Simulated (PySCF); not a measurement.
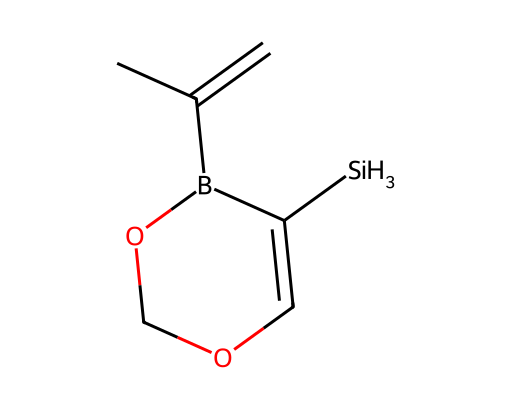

The geometry was computed by an optimisation with GFN2-xTB. No frequency run is at hand to confirm it as a minimum. Level of theory: PBE0/pcSseg-1, gas phase (PySCF 2.14.0).

Computed properties:

The species is C₆H₁₁BO₂Si (`C=C(C)B1OCOC=C1[SiH3]`).
- dipole moment: 1.00 D
- HOMO energy (Kohn–Sham orbital): −7.12 eV
- LUMO energy (Kohn–Sham orbital): −1.26 eV
- HOMO–LUMO gap: 5.85 eV

The geometry is semi-empirical. Around B, Si such bond lengths and angles can be off by a tenth of an ångström or more and by several degrees, and values that hang on the shape move with them.

The PBE0/pcSseg-1 NMR shielding run behind this (21 atoms in its input) took 86 s of wall time on one thread of Arm Neoverse N1, with a peak memory of 1 GiB. The host was shared with other jobs.
